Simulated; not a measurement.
Consider MgI2/MgI2 (1T bilayer).

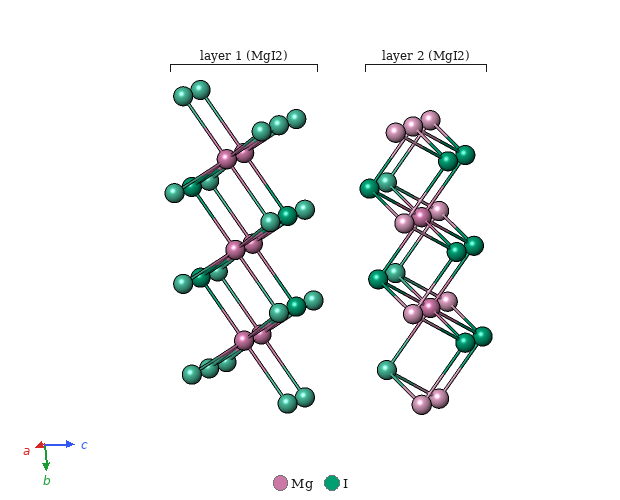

The structure (magnesium pink, iodine teal). 1×2×1 cells are drawn. Some periodic images of atoms are drawn too.

The cell holds 6 atoms: 2 Mg and 4 I. Its edges and angles: a = 4.129 Å, b = 4.129 Å, c = 43.600 Å, α = 90.0°, β = 90.0°, γ = 120.0°. It derives from I2Mg1. Regions: layer 1 (MgI2), 3 atoms (1 Mg and 2 I); layer 2 (MgI2), 3 atoms (1 Mg and 2 I). Vacuum lies along c.

```xyz
6
Lattice="4.1288 0.0000 0.0000 -2.0644 3.5756 0.0000 0.0000 0.0000 43.6000" Properties=species:S:1:pos:R:3
Mg    0.0000    0.0000   18.3776
I     0.0000    2.3837   20.0541
I     2.0644    1.1919   16.6974
Mg    0.0000    2.3837   25.2227
I     0.0000    0.0000   26.9026
I     2.0644    1.1919   23.5458
```

The structure was relaxed with PBE-D3(BJ). At the settings of the band run the largest force is still 0.10 eV/Å. The runs that relaxed it are not among those shown. Spin-orbit coupling is left out unless a run names it. PAW set soft_2, made with PBE.

Gaps computed with an electronic-structure code without a self-energy: PBE 3.54 eV, PBE+SOC 3.19 eV and HSE06 4.50 eV.

What gap should G0W0 on PBE give (3×3×1 mesh, 949 empty bands, screening to 75 eV, default PAW files)?

About 5.70 eV: on its mesh the run moves the gap from 3.94 eV by +1.75 eV. Among the scalar-relativistic levels given, HSE06 is nearest (−1.20 eV). Spin-orbit coupling is not in that value; its −0.36 eV at the PBE level would bring it to about 5.34 eV. Bands and cutoff are finite, so the gap is not at the basis limit. The miss can reach some tenths of an eV and take either sign; the mesh is an error of its own. The mesh in the plane is coarse for a sheet; gap and any exciton binding can still move on denser ones. The many-body steps are scalar-relativistic: spin-orbit coupling is not in them.

Measured cost of this study's runs, whether or not they are used above (MgI2, 6 atoms, cutoff 420 eV), all on 4 threads of Arm Neoverse V1, shared host:

| run | level | k-mesh | empty bands | screening cutoff | frequencies | wall time |
| --- | --- | --- | --- | --- | --- | --- |
| SCF and bands | PBE | 6×6×1 | – | – | – | 22 s |
| G0W0 | PBE | 3×3×1 | 949 | 75 eV | contour deformation | 12 min |
| SCF and bands | HSE06 | 3×3×1 | – | – | – | 2.1 min |
| SCF and bands | PBE, spin-orbit | 6×6×1 | – | – | – | 94 s |

[Paths, hosts, dates, memory and timing lines, banners, echoed tables and standing remarks are left out of the program output.]

[Logs are printed without paths, hosts, clocks, repeated set-up lines and the standing remarks that a program may print on its own settings, such as how far it seeks lower states.]

[Runs of the session that timed out or met a known fault of the program may be left out.]

[Cells called generated may have been cut or substituted from an entry of the Crystallography Open Database or the Materials Project.]

[Hosts, paths, dates, database ids (printed as entryN), source tags and the programs' standing remarks are cut or masked in the printed files.]
